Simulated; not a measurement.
# HfN/SiC/TaN: the effect of an inserted layer, part 4 of 8

What does a monolayer at the interface do to tunnelling in HfN/SiC/TaN? The lower electrode is HfN rock salt(111), the upper one TaN rock salt(111); the barrier is SiC zinc blende(111) (whole bilayers). In the first transport cell, after relaxation, the nearest pair of electrode and barrier is N–C at 3.35 Å, at a slant, too long for a bond, at the lower face and Ta–Si at 2.97 Å, at a slant, at the upper one. A gap without bonds adds to the barrier. Added layers are forced onto the same net, whatever their own spacing. All share a net of side 3.15 Å, which strains the lower electrode by -1.7 %, the upper one by +0.8 % and the barrier by +1.7 %, against typed lattice constants near PBE's. The first steps treat the bulk electrodes alone.

PBE DFT, plane waves, PAW files (the session's first sound run).

So far. Step 4 (Relaxation, 14 atoms): The largest force component on a free atom ends at 0.031 eV/Å. At one or more of this run's solves the program warned of density in the dipole ramp over its bound, where dipole, forces and levels can be off.

## Step 5: T(E) of the junction, inserted clean, atomic planes in the barrier 6

This step: PBE DFT, plane waves, PAW files; ballistic transmission by layer matching between semi-infinite leads.

System of this step: HfN/SiC/TaN. The cell holds 36 atoms: 15 N, 7 Hf, 3 C, 3 Si and 8 Ta. Cell: a = 3.150 Å, b = 3.150 Å, c = 60.559 Å, α = 90.0°, β = 90.0°, γ = 120.0°. Regions: left electrode, 15 atoms (8 N and 7 Hf); barrier, 6 atoms (3 C and 3 Si); right electrode, 15 atoms (8 Ta and 7 N). Vacuum lies along c.

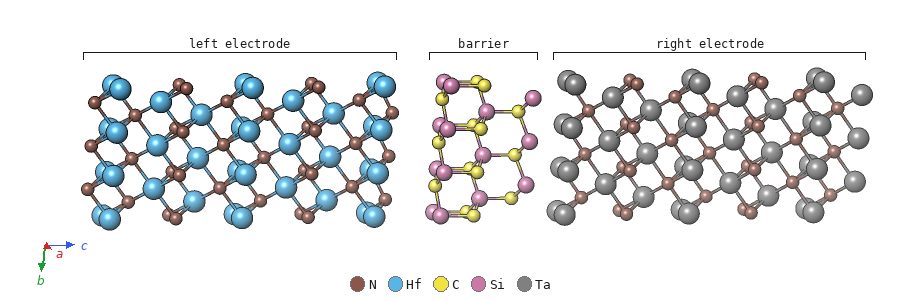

The cell of this step (nitrogen brown, hafnium blue, carbon yellow, silicon pink, tantalum grey). Bonds to atoms that aren't drawn are left out. 1×3×1 cells are drawn. Some periodic images of atoms are drawn too.

The relaxed core is set between ideal electrode layers (this cell holds 6 atomic planes between the electrodes; where that differs from the relaxed slab, whole periods were copied in or cut out without a new relaxation), which the solver continues as semi-infinite leads. A wide energy window on a coarse mesh (12×12) shows where the Fermi level lies against the barrier's bands; the projected density of states shows how far the metals' states reach in.

Input file input.yaml:

```yaml
crystal:
  lattice:
    - [3.15, 0.0, 0.0]
    - [-1.575, 2.7279800219, 0.0]
    - [0.0, 0.0, 60.5590039362]
  atoms:
    - { symbol: "N", position: [0.66666667, 0.33333333, 0.1155897479] }
    - { symbol: Hf, position: [0.0, 0.0, 0.1376767142] }
    - { symbol: "N", position: [0.33333333, 0.66666667, 0.1597636804] }
    - { symbol: Hf, position: [0.66666667, 0.33333333, 0.1818506467] }
    - { symbol: "N", position: [0.0, 0.0, 0.2039376129] }
    - { symbol: Hf, position: [0.33333333, 0.66666667, 0.2260245792] }
    - { symbol: "N", position: [0.66666667, 0.33333333, 0.2481115454] }
    - { symbol: Hf, position: [0.0, 0.0, 0.2701985117] }
    - { symbol: "N", position: [0.33333333, 0.66666667, 0.2922854779] }
    - { symbol: Hf, position: [0.66666667, 0.33333333, 0.3143724442] }
    - { symbol: "N", position: [0.0, 0.0, 0.3364594104] }
    - { symbol: Hf, position: [0.33333333, 0.66666667, 0.3585463767] }
    - { symbol: "N", position: [0.66666667, 0.33333333, 0.380633343] }
    - { symbol: Hf, position: [0.0, 0.0, 0.4027203092] }
    - { symbol: "N", position: [0.33333333, 0.66666667, 0.4173061028] }
    - { symbol: C, position: [0.66666667, 0.33333333, 0.4637863924] }
    - { symbol: Si, position: [0.0, 0.0, 0.4693135455] }
    - { symbol: C, position: [0.0, 0.0, 0.5024642881] }
    - { symbol: Si, position: [0.33333333, 0.66666667, 0.5118629063] }
    - { symbol: C, position: [0.33333333, 0.66666667, 0.5436806307] }
    - { symbol: Si, position: [0.66666667, 0.33333333, 0.5548954541] }
    - { symbol: Ta, position: [0.0, 0.0, 0.5935849231] }
    - { symbol: "N", position: [0.33333333, 0.66666667, 0.6139063356] }
    - { symbol: Ta, position: [0.66666667, 0.33333333, 0.6347143291] }
    - { symbol: "N", position: [0.0, 0.0, 0.6555223227] }
    - { symbol: Ta, position: [0.33333333, 0.66666667, 0.6763303163] }
    - { symbol: "N", position: [0.66666667, 0.33333333, 0.6971383099] }
    - { symbol: Ta, position: [0.0, 0.0, 0.7179463035] }
    - { symbol: "N", position: [0.33333333, 0.66666667, 0.738754297] }
    - { symbol: Ta, position: [0.66666667, 0.33333333, 0.7595622906] }
    - { symbol: "N", position: [0.0, 0.0, 0.7803702842] }
    - { symbol: Ta, position: [0.33333333, 0.66666667, 0.8011782778] }
    - { symbol: "N", position: [0.66666667, 0.33333333, 0.8219862713] }
    - { symbol: Ta, position: [0.0, 0.0, 0.8427942649] }
    - { symbol: "N", position: [0.33333333, 0.66666667, 0.8636022585] }
    - { symbol: Ta, position: [0.66666667, 0.33333333, 0.8844102521] }
kpoints:
  mp_grid: { grid: [12, 12, 1] }
scf:
  occupations: { method: fermi_dirac, width: 0.1 }
  max_iter: 150
hamiltonian:
  xc: pbe
output:
  transmission:
    kmesh: [12, 12]
    e_range: [-2.5, 2.5]
    de: 0.1
    leads: [[6, 8], [28, 30]]
  dos: { projected: true, e_range: [-6, 5], de: 0.05 }
  write_potential: true
  write_density: true
  volumetric_format: npy
```

Command:

```console
$ dft run input.yaml --threads 4 --pin off --max-ram 10240MiB --backend cpu --events-out ev --progress --plain --runs-dir out
```

Numbers of over 12 decimals in the logs are rounded to 6 here.

What it wrote:

```text
[...]
Crystal: 36 atoms, lattice volume = 520.392 Å³
Basis set: ecut = 420 eV, 10043 PW (Γ)
Bands: 231, of which v1, the nominal top of the filled ones, is band 193 counted from 1 (192 counted from 0)
Symmetry: 6 space group operations
[...]
k-points: 19 of 144 (time reversal used)
[...]
SCF iter   1: F=—  HF=-197959.383688 eV  |F-HF|=—  |Δ(HF+E_count)|=         —  Δρ=2.73e-2  dr2=6.48e2  ethr=1.77e-3  ⟨swp⟩=7.5  Hψ=20136  notcnv=0  defer=25
[...]
SCF iter  15: F=-197956.947859 eV  HF=-197956.947859 eV  |F-HF|=1.75e-8  |Δ(HF+E_count)|=   1.87e-8  Δρ=8.44e-7  dr2=1.70e-8  ethr=2.60e-11  ⟨swp⟩=15.8  Hψ=16491  notcnv=0
SCF 1 converged in 15 iterations: F = -197956.947859 eV  dr2 = 1.70e-8
[...]
transmission: 114 of 1102 steps passed
transmission: 222 of 1102 steps passed
[...]
transmission: 1102 of 1102 steps passed
WARN: The output density's exchange-correlation potential varies sharply where the density is thin. Do not read a vacuum level from v_tot or v_xc, or from such a field of the output density. On a cell that repeats whose density bears no net charge and no dipole along the vacuum's axis use v_es (v_loc + v_h of the components); under efield.dipole_correction with no amplitude use v_es + v_field, which holds any externa [...]
SCF converged after 15 iterations
Free energy (F): -197956.947859 eV
[...]
Internal energy: -197956.435070 eV  (E = F + TS)
E sigma→0 (E₀):  -197956.691464 eV
Entropy (-TS):   -0.512788 eV (-14.244 meV/atom)
Fermi energy:    13.945428 eV
[...]
--- Band table (eV; the first three rows and the last of 19) ---
  k-point 0: bands = [... 189 lower, 13.1145, 13.5311, 13.5311, 13.5573, 13.6177, 13.7356, 13.7356, 13.9909, ... 34 higher]
  k-point 1: bands = [... 189 lower, 13.2875, 13.3640, 13.4116, 13.6851, 13.7055, 13.7328, 13.8462, 13.9920, ... 34 higher]
  k-point 2: bands = [... 189 lower, 13.2880, 13.5210, 13.5726, 13.7033, 13.7245, 13.7269, 14.0142, 14.1087, ... 34 higher]
  k-point 18: bands = [... 189 lower, 13.7487, 13.9500, 14.0430, 14.2252, 14.5638, 14.6317, 14.6390, 14.8834, ... 34 higher]
--- Transmission ---
  basis      : 73 plane waves across, 58 finite elements along
  points     : 19, standing for a mesh of 12 x 12
  energies   : 51 from -2.500000 to 2.500000 eV about the Fermi level, 0.100000 eV apart; the leads are filled to 0.000000 eV, and channels, transmission and decay are at 0.000000 eV
  crystal 0  : Hf1N1, at the sites [6, 8], period 2.6751 Å, over 18.73 Å; its Hamiltonian steps by up to 85.2 meV: too much for a lead, lay more layers or, if its atoms are ordered, name the step of that order
    offset         : up to 0.0000 Å between an atom of the period and one for which it stands
    channels       : 1.333333e0 a spin
    conductance    : none, the energies end too early or step too widely for 300 K: set another output.transmission.e_range or a lower de, or, where they end at an eighth of basis.ecutwfc, a higher one
    slowest decay  : 0.3575 /Å at (0.3333, 0.3333)
  crystal 1  : Ta1N1, at the sites [28, 30], period 2.5202 Å, over 17.64 Å; its Hamiltonian steps by up to 26.0 meV: too much for a lead, lay more layers or, if its atoms are ordered, name the step of that order
[...]
channels       : 1.875000e0 a spin
[...]
slowest decay  : 0.0136 /Å at (0.3333, 0.3333)
  junction   : crystal 0 to crystal 1, 16.21 to 43.36 Å
    transmission   : 2.317657e-1 a spin
[...]
```

Run time: 4.7 min. Hardware: 4 threads of Arm Neoverse V1, shared host; peak memory 4.1 GiB; 19 min of CPU time.

Numbers from this step:

- free energy: -197956.9479 eV
- Fermi energy: 13.95 eV
- level to which the leads are filled: 0 eV from the Fermi level
- transmission at the Fermi level (a spin, zone mean): 0.2318
- channels of the lower lead: 1.333
- channels of the upper lead: 1.875
- potential step in the lower lead: 85.2 meV
- potential step in the upper lead: 26 meV

One spin. The transmission, zone mean by energy, zero at the Fermi level:

| energy (eV) | transmission, zone mean |
| --- | --- |
| -2.50 | 0.0286 |
| -2.10 | 0.0707 |
| -2.00 | 0.135 |
| -1.70 | 0.0233 |
| -1.40 | 0.134 |
| -1.30 | 0.0326 |
| -1.20 | 0.0869 |
| -1.00 | 0.0120 |
| -0.60 | 0.0182 |
| -0.20 | 0.140 |
| 0.00 | 0.232 |
| 0.10 | 0.288 |
| 0.20 | 0.223 |
| 0.60 | 0.0160 |
| 1.00 | 0.00292 |
| 1.30 | 0.00185 |
| 1.70 | 0.00139 |
| 2.10 | 0.00103 |
| 2.50 | 0.00138 |

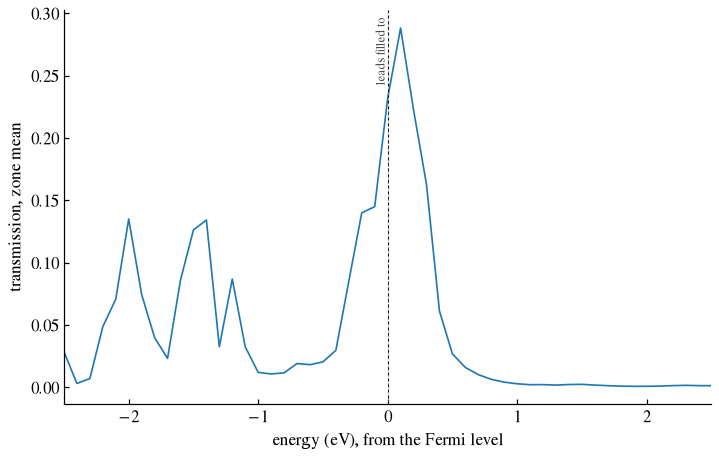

Transmission, zone mean against energy.

One spin. Open channels, zone mean against energy, zero at the Fermi level:

| energy (eV) | lower lead | upper lead |
| --- | --- | --- |
| -2.5000 | 0.271 | 0.812 |
| -2.3000 | 0.312 | 0.938 |
| -2.0000 | 0.396 | 1.12 |
| -1.8000 | 0.521 | 1.25 |
| -1.5000 | 0.729 | 1.33 |
| -1.3000 | 0.729 | 1.42 |
| -1.0000 | 0.812 | 1.54 |
| -0.8000 | 0.896 | 1.67 |
| -0.5000 | 1.11 | 1.71 |
| -0.3000 | 1.15 | 1.96 |
| 0.0000 | 1.33 | 1.88 |
| 0.2000 | 1.42 | 2.01 |
| 0.5000 | 1.5 | 1.81 |
| 0.7000 | 1.46 | 2.18 |
| 1.0000 | 1.67 | 2.39 |
| 1.2000 | 1.71 | 2.56 |
| 1.5000 | 1.67 | 2.90 |
| 1.7000 | 1.79 | 3.27 |
| 2.0000 | 1.76 | 3.59 |
| 2.2000 | 1.94 | 3.33 |
| 2.5000 | 2.23 | 2.42 |

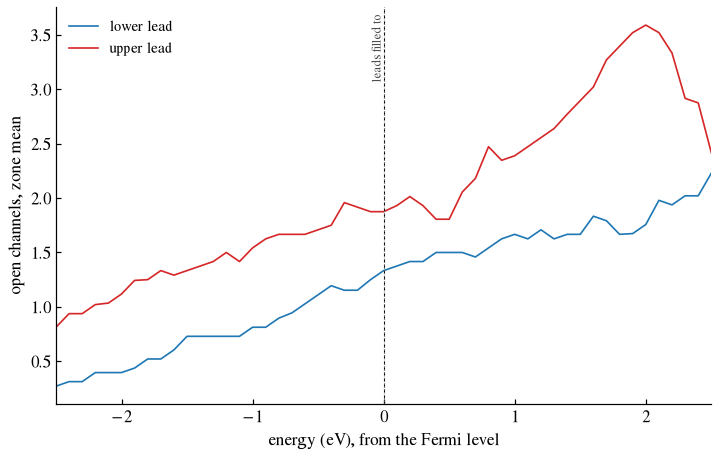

Open channels, zone mean, plotted against energy.

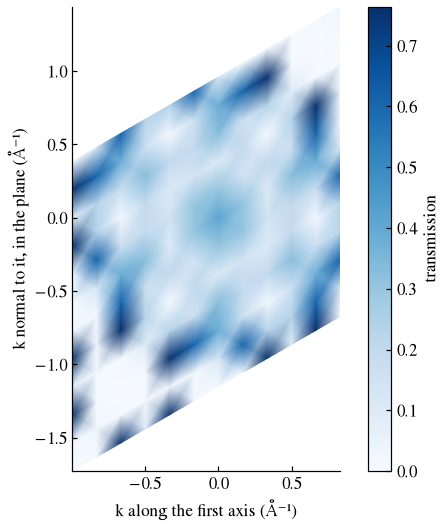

Transmission over k1 and k2. At 0.0000 eV from the Fermi level.

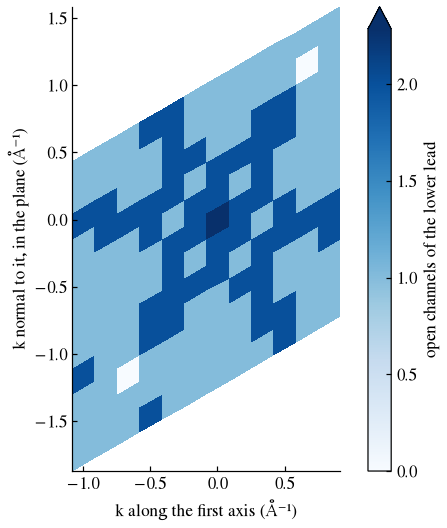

Open channels of the lower lead over k1 and k2. At 0.0000 eV from the Fermi level.

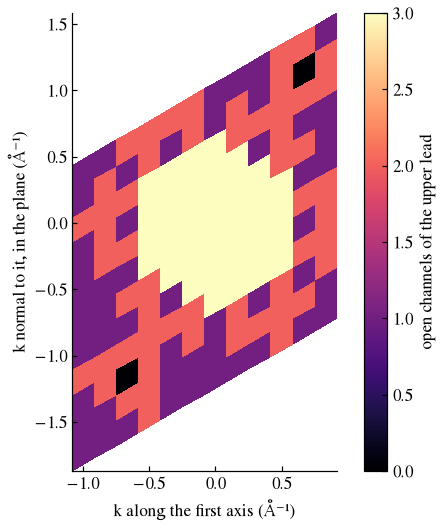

Open channels of the upper lead over k1 and k2. At 0.0000 eV from the Fermi level.

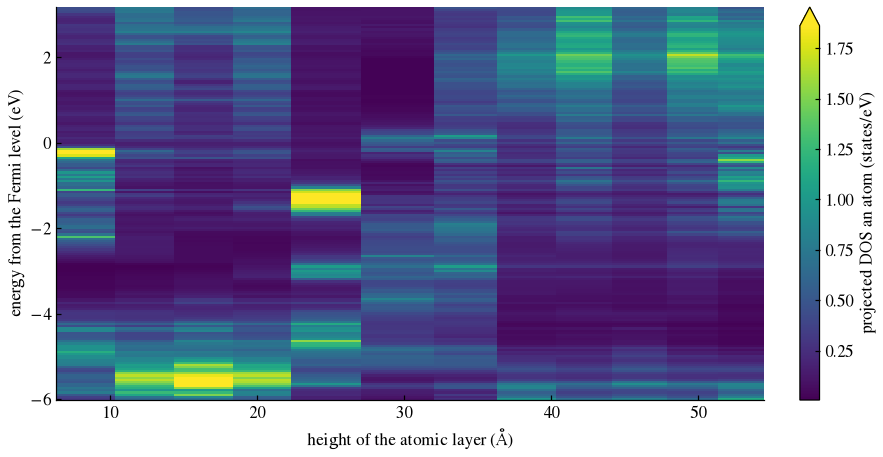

Projected DOS an atom over height of the atomic layer and energy from the Fermi level. Layers: N Hf N Hf N Hf N Hf N Hf N Hf N Hf N SiC C Si C Si Ta N Ta N Ta N Ta N Ta N Ta N Ta N Ta; projections on atoms miss part of the total, and the computed bands can run out at the top of the range; a column is the mean of 3 neighbouring layers, the last of those left over.

At the Fermi level the transmission is 0.23, as a zone mean for one spin on this coarse mesh. At the Fermi level the layers of this cell's barrier hold from 0.11 to 1.0 states an eV and atom: none is empty there, through tails of the electrodes' states or through bands of its own. In the worse lead the potential repeats within 85 meV, which the program flags as too much for a lead, so G carries that doubt.

## Step 6: Conductance, inserted clean, atomic planes in the barrier 6

The conductance needs T(E) within ten thermal energies of the Fermi level, on steps under 1.5 kT, and a finer mesh (30×30), since the current can rest on few wavevectors.

input.yaml: that of step 5 with these lines changed.

```diff
@@ -51,9 +51,5 @@
   transmission:
-    kmesh: [12, 12]
-    e_range: [-2.5, 2.5]
-    de: 0.1
+    kmesh: [30, 30]
+    e_range: [-0.26, 0.27]
+    de: 0.0375
     leads: [[6, 8], [28, 30]]
-  dos: { projected: true, e_range: [-6, 5], de: 0.05 }
-  write_potential: true
-  write_density: true
-  volumetric_format: npy
```

What it wrote:

```text
[...]
Crystal: 36 atoms, lattice volume = 520.392 Å³
Basis set: ecut = 420 eV, 10043 PW (Γ)
Bands: 231, of which v1, the nominal top of the filled ones, is band 193 counted from 1 (192 counted from 0)
Symmetry: 6 space group operations
[...]
k-points: 19 of 144 (time reversal used)
[...]
SCF iter   1: F=—  HF=-197959.383688 eV  |F-HF|=—  |Δ(HF+E_count)|=         —  Δρ=2.73e-2  dr2=6.48e2  ethr=1.77e-3  ⟨swp⟩=7.5  Hψ=20136  notcnv=0  defer=25
[...]
SCF iter  15: F=-197956.947859 eV  HF=-197956.947859 eV  |F-HF|=1.75e-8  |Δ(HF+E_count)|=   1.87e-8  Δρ=8.44e-7  dr2=1.70e-8  ethr=2.60e-11  ⟨swp⟩=15.8  Hψ=16491  notcnv=0
SCF 1 converged in 15 iterations: F = -197956.947859 eV  dr2 = 1.70e-8
[...]
transmission: 422 of 4186 steps passed
transmission: 840 of 4186 steps passed
[...]
transmission: 4186 of 4186 steps passed
SCF converged after 15 iterations
Free energy (F): -197956.947859 eV
[...]
Internal energy: -197956.435070 eV  (E = F + TS)
E sigma→0 (E₀):  -197956.691464 eV
Entropy (-TS):   -0.512788 eV (-14.244 meV/atom)
Fermi energy:    13.945428 eV
[...]
--- Band table (eV; the first three rows and the last of 19) ---
  k-point 0: bands = [... 189 lower, 13.1145, 13.5311, 13.5311, 13.5573, 13.6177, 13.7356, 13.7356, 13.9909, ... 34 higher]
  k-point 1: bands = [... 189 lower, 13.2875, 13.3640, 13.4116, 13.6851, 13.7055, 13.7328, 13.8462, 13.9920, ... 34 higher]
  k-point 2: bands = [... 189 lower, 13.2880, 13.5210, 13.5726, 13.7033, 13.7245, 13.7269, 14.0142, 14.1087, ... 34 higher]
  k-point 18: bands = [... 189 lower, 13.7487, 13.9500, 14.0430, 14.2252, 14.5638, 14.6317, 14.6390, 14.8834, ... 34 higher]
--- Transmission ---
  basis      : 73 plane waves across, 46 finite elements along
  points     : 91, standing for a mesh of 30 x 30
  filling    : by the input's occupations and mesh, since the crystals that have channels conduct as metals do. If one of these is a semiconductor, that mesh has misplaced its level
[...]
filled         : 30.8 meV under the level at which it is neutral
    channels       : 1.286667e0 a spin
    conductance    : 1.1539e15 S/m² at 300 K; may be off by some 0.0 % by where its bands' edges are placed, 3.2 % from the k-mesh, 1.6 % from the distance to neutral
    slowest decay  : 0.1450 /Å at (0.3333, 0.3000)
[...]
filled         : 2.0 meV under the level at which it is neutral
    channels       : 1.866667e0 a spin
[...]
slowest decay  : 0.0133 /Å at (0.3333, 0.3333)
  junction   : crystal 0 to crystal 1, 16.21 to 43.36 Å
    transmission   : 2.445730e-1 a spin
    conductance    : 2.0817e14 S/m² at 300 K (2.0677e14 on every other point, 2.0656e14 on every other energy)
    error estimate : 0.8 % from the energy spacing and 0.7 % from band edges of the leads and from resonances (wavevectors taken as independent; lower de), 7.4 % from the k-mesh, 140.4 % from the steps of its leads' Hamiltonians or their offsets (lay more layers), 7.4 % from the distance to neutral
    resistance     : 4.0702e-3 Ω µm² beyond half of each lead's own
```

The job ended after 5.3 min (4 threads; peak memory 3.5 GiB; 20 min of CPU time).

Numbers from this step:

* transmission at the Fermi level (a spin, zone mean): 0.2446
* channels of the lower lead: 1.287
* channels of the upper lead: 1.867
* ballistic conductance of the lower lead: 1.15e15 S/m²
* ballistic conductance of the upper lead: 1.67e15 S/m²
* junction conductance: 2.08e14 S/m²
* error estimates by source, in the log's order: 0.8, 0.7, 7.4, 140.4, 7.4 %
* resistance-area product beyond the leads: 0.004070 Ω um²

One spin. Transmission, zone mean against energy, zero at the Fermi level:

```csv
energy (eV),"transmission, zone mean"
-0.260,0.131
-0.223,0.163
-0.185,0.147
-0.147,0.145
-0.110,0.163
-0.072,0.177
-0.035,0.196
0.003,0.245
0.040,0.257
0.077,0.260
0.115,0.265
0.152,0.253
0.190,0.221
0.228,0.203
0.265,0.180
```

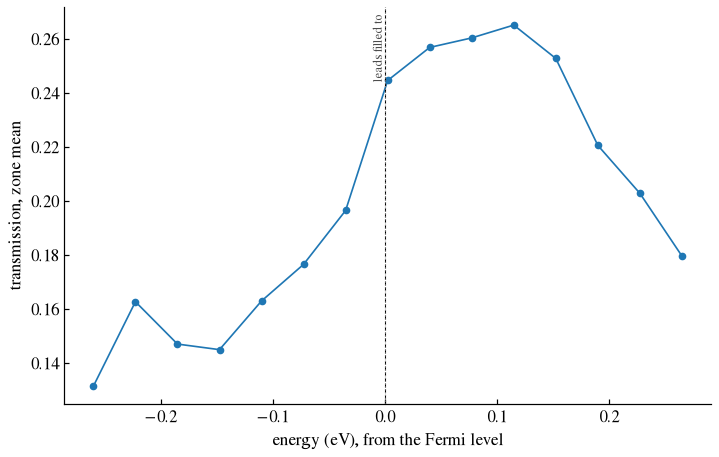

Transmission, zone mean against energy.

One spin. Open channels, zone mean against energy, zero at the Fermi level:

```csv
energy (eV),lower lead,upper lead
-0.260,1.15,1.85
-0.223,1.18,1.87
-0.185,1.19,1.84
-0.147,1.18,1.83
-0.110,1.21,1.82
-0.072,1.21,1.83
-0.035,1.25,1.83
0.003,1.29,1.87
0.040,1.31,1.84
0.077,1.33,1.79
0.115,1.35,1.80
0.152,1.36,1.88
0.190,1.4,1.90
0.228,1.45,1.94
0.265,1.47,1.92
```

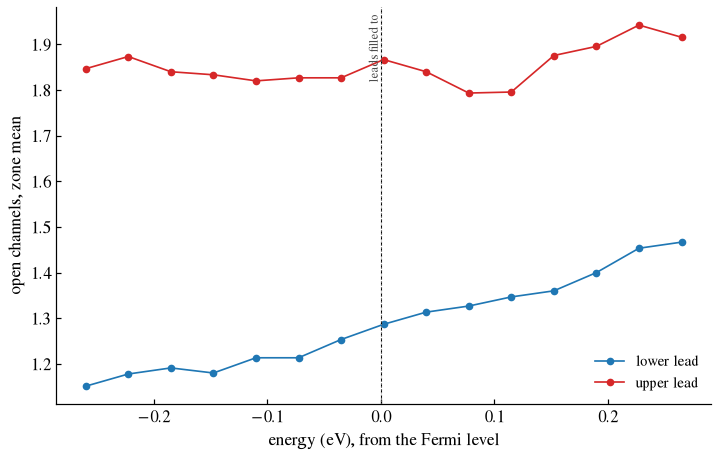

Open channels, zone mean, plotted against energy.

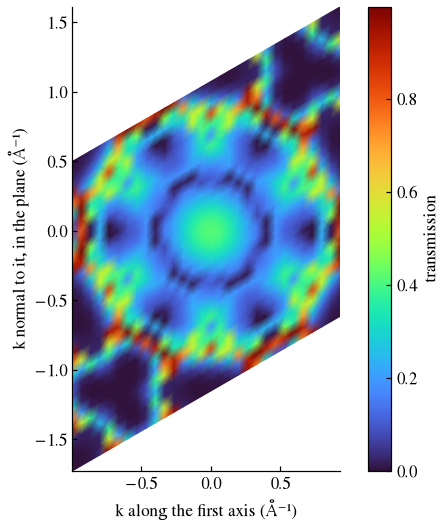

Transmission over k1 and k2. At 0.0025 eV from the Fermi level.

G = 2.1e14 S/m² (1/G = 0.00480 Ω µm²). The largest error estimate is 140 %, from the leads' potential steps. In the worse lead the potential repeats within 85 meV, which the program flags as too much for a lead, so G carries that doubt. By hand, Landauer's formula with T at one energy: G = (e²/h) ΣT / A = 3.874e-5 S × 0.489 / 8.593 Å² = 2.2e14 S/m², with T summed over both spins. The printed value averages T over the Fermi window and is 0.94 times this.

(Continued in part 5 of 8.)

[Logs are printed without paths, hosts, clocks, repeated set-up lines and the standing remarks that a program may print on its own settings, such as how far it seeks lower states.]

[Hosts, paths, dates, database ids (printed as entryN), source tags and the programs' standing remarks are cut or masked in the printed files.]
